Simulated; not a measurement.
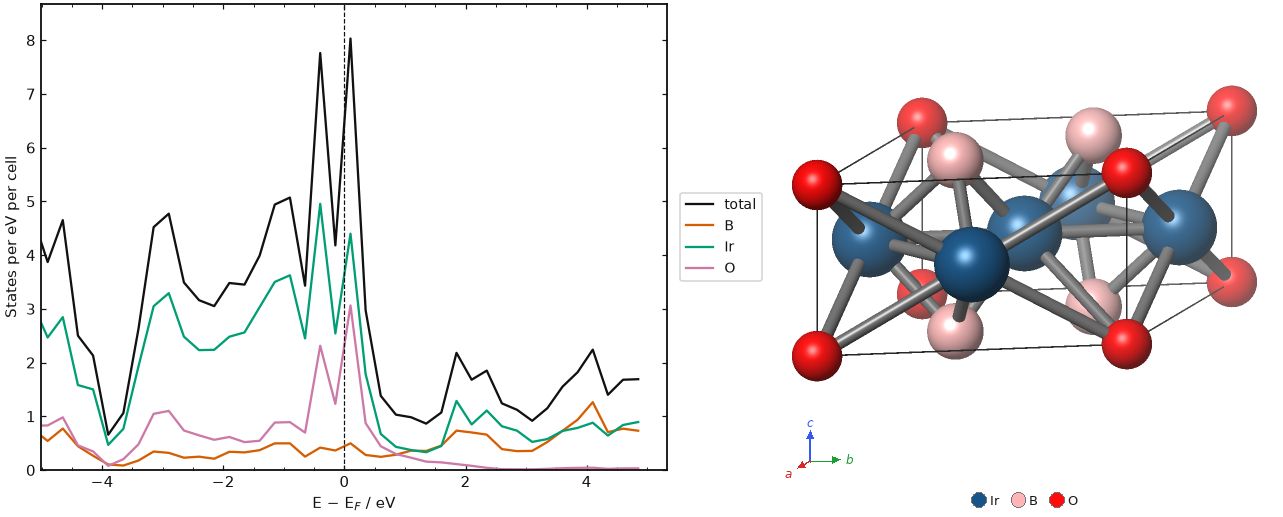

Density of states, beside the structure. Energies are counted from the Fermi level. The partial curves are projected on Löwdin-orthogonalised atomic shells.

Calculation on B₂Ir₃O, space group P6/mmm, 6 atoms in the cell, a structure borrowed from another compound.

DFT with r2SCAN, PAW plane waves, no spin polarisation, 6×6×9 k mesh, 500 eV cutoff, cold smearing of 0.016 eV.

Question: What is the density of states at the Fermi level?

Answer: It is a metal. The density of states at the Fermi level is about 6.1 per eV and cell (mean within 0.25 eV), or 1 per atom.

Question: Where is the tallest peak in the window, and which states make it?

Answer: The tallest peak in the window is at 0.1 eV; by projected weight it is Ir (55 %) and O (40 %).

Question: What carries the states at the Fermi level?

Answer: By projected weight, the states within 0.3 eV of the Fermi level are Ir (55 %) and O (35 %).

The structure was built from a prototype or by substitution, so it need not be a known phase. The electron count is odd and the run has no spin polarisation, so a magnetic state may lie lower. The cell is at 135 GPa in this functional. Spin-orbit coupling is left out, which matters for Ir.

Timing: the run behind this (6 atoms in its input) took 68 s of wall time on one thread (processor not recorded). The program was a development build.
